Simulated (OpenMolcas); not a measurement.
# AsH2 (SMILES [AsH2]), step by step

Wanted: a single-point energy (doublet AsH2, ROHF/STO-3G), then a single-point energy (doublet AsH2, FCI/STO-3G), then the excited states (doublet AsH2, FCI/STO-3G), then a single-point energy (singlet [AsH2]+, FCI/STO-3G), then a single-point energy (quartet AsH2, FCI/STO-3G) of AsH2. 

Program for the calculation: OpenMolcas 26.06.

**1. The molecule**

The species is AsH2 (3 atoms), meant as a doublet with charge 0. SMILES: `[AsH2]`. The shape is that of a PBE0-D4/def2-TZVP optimisation.

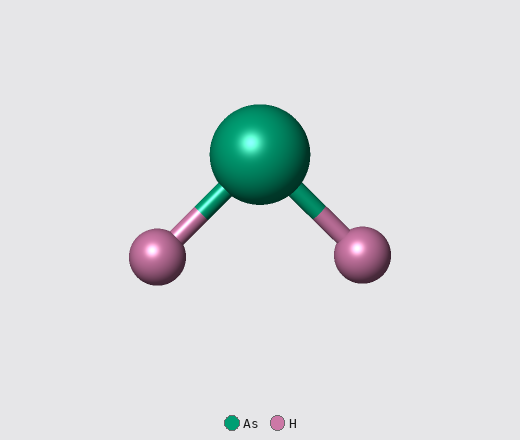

Viewed from a chosen angle; arsenic teal, hydrogen pink.

**2. The energy at ROHF/STO-3G (run 1)**

Contents of step1.input:

```
* AsH2 Hartree-Fock
>>> EXPORT MOLCAS_PRINT=2
&GATEWAY
XBAS
As.STO-3G
H.STO-3G
End of Basis
ZMAT
As1
H2 1 1.526345
H3 1 1.526354 2 90.69861
End of ZMAT
&SEWARD
&SCF
UHF
Spin = 2
PrOrbitals = 1 2
&RASSCF
FileOrb = $Project.UnaOrb
Spin = 2
Nactel = 1 0 0
Inactive = 17
Ras2 = 1
OutOrbitals = Canonical
OrbListing = Nothing
```

The run is started by

```sh
$ export MOLCAS_MEM=1860
$ pymolcas step1.input > step1.log
```

The log of the run (excerpt; [...] marks lines left out):

```text
--- Start Module: gateway ---
[...]
--- Stop Module: gateway /rc=_RC_ALL_IS_WELL_ ---
[...]
      Basis functions           20
[...]
--- Start Module: scf ---
[...]
       Convergence after   9 Iterations
[...]
::    Total SCF energy                              -2210.4089963885
[...]
      Total spin, S                                     0.5042838629
[...]
--- Stop Module: scf /rc=_RC_ALL_IS_WELL_ ---
--- Start Module: rasscf ---
[...]
      Number of active orbitals                  1
[...]
      Spin quantum number                      0.5
[...]
      Active orbitals                            1
[...]
      Number of CSFs                             1
[...]
      Number of root(s) required                 1
[...]
      Convergence after  5 iterations
[...]
      printout of CI-coefficients larger than  0.05 for root  1
      energy=   -2210.407327
      conf/sym  1     Coeff  Weight
             1  u   1.00000 1.00000
      Natural orbitals and occupation numbers for root  1
      sym 1:   1.000000
      ************************************************************************************************************************
      *                                                    Final results                                                     *
[...]
::    RASSCF root number  1 Total energy:  -2210.40732729
[...]
      Total electronic charge=   35.000000
      Total            charge=   -0.000000
[...]
      Dipole Moment (debye):
      Origin of the operator (angstrom)=    0.0200    0.0000    0.0198
                   X=  5.5670E-01               Y=  4.2254E-14               Z=  5.4996E-01           Total=  7.8255E-01
      Quadrupole Moment (debye*angstrom):
[...]
--- Stop Module: rasscf /rc=_RC_ALL_IS_WELL_ ---
[...]
```

It took 1.4 s on 1 thread of Intel Xeon 6975P-C (Granite Rapids), shared host; peak memory 0.37 GiB.

**3. The energy at FCI/STO-3G (run 2)**

Contents of step2.inp:

```
&GATEWAY
XBAS
As.STO-3G
H.STO-3G
End of Basis
ZMAT
As1
H2 1 1.526345
H3 1 1.526354 2 90.69861
End of ZMAT
&SEWARD
&RASSCF
FileOrb=$CurrDir/step1.RasOrb
Spin=2
Nactel=17 0 0
Inactive=9
Ras2=11
CIRoot=3 3 1
OrbListing=Nothing
OrbAppear=Compact
CIOnly
```

The run is started by

```sh
$ export MOLCAS_MEM=1860
$ pymolcas step2.inp > step2.log
```

The log of the run (excerpt; [...] marks lines left out):

```text
--- Start Module: gateway ---
[...]
--- Stop Module: gateway /rc=_RC_ALL_IS_WELL_ ---
--- Start Module: seward ---
[...]
      Basis functions           20
--- Stop Module: seward /rc=_RC_ALL_IS_WELL_ ---
--- Start Module: rasscf ---
[...]
      Number of active orbitals                 11
[...]
      Spin quantum number                      0.5
[...]
      Active orbitals                           11
[...]
      Number of CSFs                          5445
[...]
      Number of root(s) required                 3
[...]
      printout of CI-coefficients larger than  0.05 for root  1
      energy=   -2210.451158
      conf/sym  11111111111     Coeff  Weight
             1  22222222u00   0.97970 0.95981
            15  22222220u20   0.06883 0.00474
            17  22222202u20   0.08397 0.00705
            30  222222ududu  -0.05071 0.00257
            47  222222uduud  -0.08392 0.00704
            60  22222202u02   0.05655 0.00320
[...]
      Natural orbitals and occupation numbers for root  1
      sym 1:   1.999968   1.999983   1.999938   1.999985   1.999983   1.994044   1.962181   1.968983   1.000021   0.042003
               0.032911
      Natural orbitals and occupation numbers for root  2
      sym 1:   1.999962   1.999990   1.999908   1.999991   1.999977   1.979870   1.954116   1.006219   1.996463   0.033505
               0.030000
      Natural orbitals and occupation numbers for root  3
      sym 1:   1.999971   1.999987   1.999165   1.999990   1.999978   1.987024   1.049535   1.921322   1.917712   0.079370
               0.045946
[...]
::    RASSCF root number  1 Total energy:  -2210.45115842
::    RASSCF root number  2 Total energy:  -2210.31498007
::    RASSCF root number  3 Total energy:  -2210.19937623
[...]
      Total electronic charge=   35.000000
      Total            charge=   -0.000000
[...]
      Dipole Moment (debye):
      Origin of the operator (angstrom)=    0.0200    0.0000    0.0198
                   X=  1.5934E+00               Y= -4.6791E-15               Z=  1.5740E+00           Total=  2.2397E+00
      Quadrupole Moment (debye*angstrom):
[...]
--- Stop Module: rasscf /rc=_RC_ALL_IS_WELL_ ---
[...]
```

Run time: 2.6 s. Hardware: 1 thread of Intel Xeon 6975P-C (Granite Rapids), shared host; peak memory 0.37 GiB.

The roots found:

| excited state | energy (eV) |
| --- | --- |
| 1 | 3.706 |
| 2 | 6.851 |

**4. The vertical excitations at FCI/STO-3G (run 3)**

Contents of step3.inp:

```
>>> EXPORT MOLCAS_PRINT=2

&GATEWAY
  XBAS
  As.STO-3G
  H.STO-3G
  End of Basis
  ZMAT
  As1
  H2 1 1.526345
  H3 1 1.526354 2 90.69861
  End of ZMAT

&SEWARD

&RASSCF
  FileOrb
  $CurrDir/step1.RasOrb
  Spin
  2
  Nactel
  17 0 0
  Inactive
  9
  Ras2
  11
  CIRoot
  6 6 1
  OrbListing
  Nothing
  OrbAppear
  Compact
  CIOnly

&RASSI
  NrOfJobIphs
  1 all
```

The run is started by

```sh
$ export MOLCAS_MEM=1860
$ pymolcas step3.inp > step3.log
```

The log of the run:

```text
--- Start Module: gateway ---

                                              &GATEWAY

                       available to each process: 1.9 GB of memory, 1 thread

++    Symmetry information:
      ---------------------

                    Character Table for C1

                             E
                    a        1  x, y, xy, Rz, z, xz, Ry, yz, Rx, I
--

++    Basis set information:
      ----------------------

      Basis set label: AS.STO-3G.....

      Electronic valence basis set:
      ------------------
      Associated Effective Charge  33.000000 au
      Associated Actual Charge     33.000000 au
      Nuclear Model: Point charge

      Shell  nPrim  nBasis  Cartesian Spherical Contaminant
         s      12       4        X
         p       9       3        X
         d       3       1                 X

      Basis set label: H.STO-3G.....

      Electronic valence basis set:
      ------------------
      Associated Effective Charge   1.000000 au
      Associated Actual Charge      1.000000 au
      Nuclear Model: Point charge

      Shell  nPrim  nBasis  Cartesian Spherical Contaminant
         s       3       1        X
--

++    Molecular structure info:
      -------------------------

                    ************************************************
                    **** Cartesian Coordinates / bohr, angstrom ****
                    ************************************************

     Center  Label                x              y              z                     x              y              z
        1      AS1              0.000000       0.000000       0.000000              0.000000       0.000000       0.000000
        2      H2               0.000000       0.000000       2.884374              0.000000       0.000000       1.526345
        3      H3               2.884177       0.000000      -0.035169              1.526241       0.000000      -0.018610

                    ***************************************
                    *    InterNuclear Distances / bohr    *
                    ***************************************

               1 AS1           2 H2            3 H3
    1 AS1      0.000000
    2 H2       2.884374        0.000000
    3 H3       2.884391        4.103925        0.000000

                    *******************************************
                    *    InterNuclear Distances / angstrom    *
                    *******************************************

               1 AS1           2 H2            3 H3
    1 AS1      0.000000
    2 H2       1.526345        0.000000
    3 H3       1.526354        2.171704        0.000000

                    **************************************
                    *    Valence Bond Angles / degree    *
                    **************************************
                          Atom centers                 Phi
                      2 H2       1 AS1      3 H3        90.70
--

            Nuclear Potential Energy             23.12551625 au

--- Stop Module: gateway /rc=_RC_ALL_IS_WELL_ ---

--- Start Module: seward ---

                                              &SEWARD

                       available to each process: 1.9 GB of memory, 1 thread

               SEWARD will generate:
                  Multipole Moment integrals up to order  2
                  Kinetic Energy integrals
                  Nuclear Attraction integrals (point charge)
                  One-Electron Hamiltonian integrals
                  Velocity integrals
                  Orbital angular momentum around (  0.0378   0.0000   0.0373 )
                  Velocity quadrupole around (  0.0378   0.0000   0.0373 )
                  Two-Electron Repulsion integrals

                   Integrals are discarded if absolute value <: 1.00E-14
                   Integral cutoff threshold is set to       <: 1.00E-16

            Nuclear Potential Energy             23.12551625 au

      Basis set specifications :
      Symmetry species         a
      Basis functions           20

--- Stop Module: seward /rc=_RC_ALL_IS_WELL_ ---

--- Start Module: rasscf ---

                                              &RASSCF

                       available to each process: 1.9 GB of memory, 1 thread

      Header of the ONEINT file:
      --------------------------

      OrdInt status: non-squared

      Cartesian coordinates in angstrom:
      -----------------------------------------------------
      No.  Label        X            Y            Z
      -----------------------------------------------------
       1   AS1        0.00000000   0.00000000   0.00000000
       2   H2         0.00000000   0.00000000   1.52634500
       3   H3         1.52624054   0.00000000  -0.01861044
      -----------------------------------------------------
      Nuclear repulsion energy =   23.12551625

++    Wave function specifications:
      -----------------------------

      Number of closed shell electrons          18
      Number of electrons in active shells      17
      Max number of holes in RAS1 space          0
      Max nr of electrons in RAS3 space          0
      Number of inactive orbitals                9
      Number of active orbitals                 11
      Number of secondary orbitals               0
      Spin quantum number                      0.5
      State symmetry                             1
--

++    Orbital specifications:
      -----------------------

[... 61 lines left out ...]
      Note: transformation to natural orbitals
[... 3 lines left out ...]
      energy=   -2210.451158
[... 7 lines left out ...]
      printout of CI-coefficients larger than  0.05 for root  2
[... 1 line left out ...]
      conf/sym  11111111111     Coeff  Weight
[... 7 lines left out ...]
      energy=   -2210.199376
[... 7 lines left out ...]
      printout of CI-coefficients larger than  0.05 for root  4
[... 1 line left out ...]
      conf/sym  11111111111     Coeff  Weight
[... 7 lines left out ...]
      energy=   -2210.067833
[... 7 lines left out ...]
      printout of CI-coefficients larger than  0.05 for root  6
[... 1 line left out ...]
      conf/sym  11111111111     Coeff  Weight
[... 10 lines left out ...]
      Natural orbitals and occupation numbers for root  2
[... 7 lines left out ...]
      Natural orbitals and occupation numbers for root  4
[... 7 lines left out ...]
      Natural orbitals and occupation numbers for root  6
[... 7 lines left out ...]
++    Final optimization conditions:
[... 13 lines left out ...]
      Final state energy(ies):
[... 3 lines left out ...]
::    RASSCF root number  2 Total energy:  -2210.31498007
[... 1 line left out ...]
::    RASSCF root number  4 Total energy:  -2210.13199896
[... 1 line left out ...]
::    RASSCF root number  6 Total energy:  -2210.05328465
[... 29 lines left out ...]
      Dipole Moment (debye):
[... 55 lines left out ...]
      Dipole Moment (debye):
[... 55 lines left out ...]
      Dipole Moment (debye):
[... 55 lines left out ...]
      Dipole Moment (debye):
[... 55 lines left out ...]
      Dipole Moment (debye):
[... 55 lines left out ...]
      Dipole Moment (debye):
[... 28 lines left out ...]
      Natural orbitals for root   2 are written to the RASORB.2 file
[... 1 line left out ...]
      Natural orbitals for root   4 are written to the RASORB.4 file
[... 1 line left out ...]
      Natural orbitals for root   6 are written to the RASORB.6 file
[... 1 line left out ...]
      Spin density orbitals for root   2 are written to the SPDORB.2 file
[... 1 line left out ...]
      Spin density orbitals for root   4 are written to the SPDORB.4 file
[... 1 line left out ...]
      Spin density orbitals for root   6 are written to the SPDORB.6 file
[... 12 lines left out ...]
      ********************************************************************************
      *                             General data section                             *
      ********************************************************************************

   Specific data for JOBIPH file JOBIPH
   -------------------------------------

   Header from SEWARD:

   CASSCF title (first line only):
       (No title given)

  STATE IRREP:                1
  SPIN MULTIPLICITY:          2
  ACTIVE ELECTRONS:          17
  MAX RAS1 HOLES:             0
  MAX RAS3 ELECTRONS:         0
  NR OF CONFIG:            5445

   The following data are common to all the states:
   ------------------------------------------------
   (note: frozen counts as inactive, deleted as secondary)

      Nr of irreps: 1

                 Total     No./Irrep
      Irrep                  1
                             a

      INACTIVE       9       9
      ACTIVE        11      11
      SECONDARY      0       0
      BASIS         20      20

      RAS1           0       0
      RAS2          11      11
      RAS3           0       0

        MATRIX ELEMENTS WILL BE COMPUTED FOR THE FOLLOWING ONE-ELECTRON OPERATORS, UNLESS ZERO BY SYMMETRY.
   (Herm=Hermitian, Anti=Antihermitian, Sing=Singlet operator, Trip=Triplet operator)
     MLTPL  0   1 (HERMSING)     MLTPL  1   1 (HERMSING)     MLTPL  1   2 (HERMSING)
     MLTPL  1   3 (HERMSING)     MLTPL  2   1 (HERMSING)     MLTPL  2   2 (HERMSING)
     MLTPL  2   3 (HERMSING)     MLTPL  2   4 (HERMSING)     MLTPL  2   5 (HERMSING)
     MLTPL  2   6 (HERMSING)     VELOCITY   1 (ANTISING)     VELOCITY   2 (ANTISING)
     VELOCITY   3 (ANTISING)     ANGMOM     1 (ANTISING)     ANGMOM     2 (ANTISING)
     ANGMOM     3 (ANTISING)     MLTPV  2   1 (ANTISING)     MLTPV  2   2 (ANTISING)
     MLTPV  2   3 (ANTISING)     MLTPV  2   4 (ANTISING)     MLTPV  2   5 (ANTISING)
     MLTPV  2   6 (ANTISING)

       EIGENSTATES OF A SPIN-FREE HAMILTONIAN WILL BE COMPUTED BASED ON:

  A Hamiltonian matrix computed by RASSI.

  Nr of states:                    6

   State:        1   2   3   4   5   6
  JobIph:        1   1   1   1   1   1
 Root nr:        1   2   3   4   5   6

  HAMILTONIAN MATRIX FOR THE ORIGINAL STATES:

  Diagonal, with energies
  -2210.45115842  -2210.31498007  -2210.19937623  -2210.13199896  -2210.06783319
  -2210.05328465

      OVERLAP MATRIX FOR THE ORIGINAL STATES:

  Diagonal, with elements
      1.00000000      1.00000000      1.00000000      1.00000000      1.00000000
      1.00000000

::    RASSI State    1     Total energy:   -2210.45115842326777
::    RASSI State    2     Total energy:   -2210.31498006967013
::    RASSI State    3     Total energy:   -2210.19937622754424
::    RASSI State    4     Total energy:   -2210.13199896263859
::    RASSI State    5     Total energy:   -2210.06783318639691
::    RASSI State    6     Total energy:   -2210.05328464761124

      ****************************************************************************************************
      *                                         Spin-free section                                        *
      *                 Note: index according to input order, order according to energy.                 *
      ****************************************************************************************************

  SPIN-FREE ENERGIES:
  (Shifted by EMIN (a.u.) =      -2210.4511584233)

 SF State       Relative EMIN(au)   Rel lowest level(eV)    D:o, cm**(-1)

     1             0.0000000000        0.0000000000              0.0000
     2             0.1361783536        3.7056017781          29887.6940
     3             0.2517821957        6.8513425777          55259.8046
     4             0.3191594606        8.6847713572          70047.4050
     5             0.3833252369       10.4308110783          84130.1651
     6             0.3978737757       10.8266969865          87323.2002

++ Dipole transition strengths (spin-free states):
   -----------------------------------------------
     for osc. strength at least  1.00000000E-05

      From   To        Osc. strength     Einstein coefficients Ax, Ay, Az (sec-1)    Total A (sec-1)
     -----------------------------------------------------------------------------------------------
         1    2       3.44369095E-02  3.87101149E-17  2.05187647E+07  1.93767855E-17  2.05187647E+07
         1    5       1.80389859E-02  4.20629817E+07  2.76758852E-16  4.31013668E+07  8.51643485E+07
         1    6       3.34913556E-03  3.86399196E-16  1.70346902E+07  4.77402452E-16  1.70346902E+07
[... 7 lines of this table left out ...]
         4    6       1.69398347E-02  1.66563365E+06  1.71095717E-18  1.70667636E+06  3.37231001E+06
     -----------------------------------------------------------------------------------------------
--

++ Velocity transition strengths (spin-free states):
   -------------------------------------------------
     for osc. strength at least  1.00000000E-05

      From   To        Osc. strength     Einstein coefficients Ax, Ay, Az (sec-1)    Total A (sec-1)
     -----------------------------------------------------------------------------------------------
         1    2       5.21366690E-02  2.90300838E-16  3.10649259E+07  7.41473908E-17  3.10649259E+07
         1    5       1.33657170E-02  3.11667924E+07  1.15958121E-16  3.19344587E+07  6.31012511E+07
         1    6       1.41681918E-02  2.05310834E-16  7.20635981E+07  2.36121520E-16  7.20635981E+07
[... 7 lines of this table left out ...]
         4    6       3.34502864E-03  3.28915784E+05  1.60617502E-17  3.36998245E+05  6.65914029E+05
     -----------------------------------------------------------------------------------------------
--

++ Length and velocity gauge comparison (spin-free states):
   --------------------------------------------------------

 --------------------------------------------------
 A comparison between the dipole oscillator strengths in
 length and velocity gauge will be performed

     All dipole oscillator differences above the tolerance of   1.00000000E-01  will be printed

 Due to basis set deficiency these oscillator may be problematic

 The tolerance is defined as ABS(1-O_l/O_v)
 O_l : dipole oscillator strength in length gauge
 O_p : dipole oscillator strength in velocity gauge
 --------------------------------------------------

  Problematic transitions have been found

      From   To       Difference (%) Osc. st. (len.) Osc. st. (vel.)
     ---------------------------------------------------------------
         1    2            33.948773  3.44369095E-02  5.21366690E-02
         1    5            34.964596  1.80389859E-02  1.33657170E-02
         1    6            76.361588  3.34913556E-03  1.41681918E-02
[... 7 lines of this table left out ...]
         4    6           406.418225  1.69398347E-02  3.34502864E-03
     ---------------------------------------------------------------

 Number of problematic transitions =                    11

--

 Electric-dipole - electric-octupole not included
 Electric-dipole - magnetic-quadrupole not included

      ****************************************************************************************************
      *                                    Special properties section                                    *
      ****************************************************************************************************

--- Stop Module: rassi /rc=_RC_ALL_IS_WELL_ ---
--- Module rassi spent 12 seconds ---

.##################.
.# Happy landing! #.
.##################.

    Timing: Wall=16.40 User=15.59 System=0.78
```

Wall time 17 s (1 thread of Intel Xeon 6975P-C (Granite Rapids), shared host); peak memory 0.37 GiB.

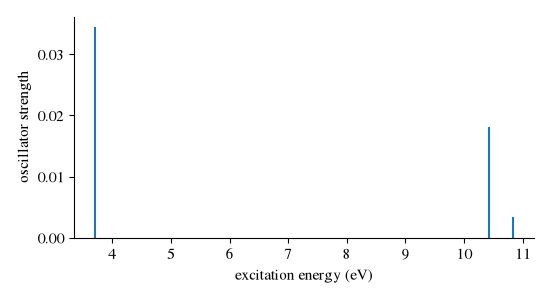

Vertical excitations as sticks.

The roots found:

| excited state | energy (eV) | strength |
| --- | --- | --- |
| 1 | 3.706 | 0.0344 |
| 2 | 6.851 | 0.0000 |
| 3 | 8.685 | 0.0000 |
| 4 | 10.431 | 0.0180 |
| 5 | 10.827 | 0.0033 |

(Part 1 of 2 ends here.)
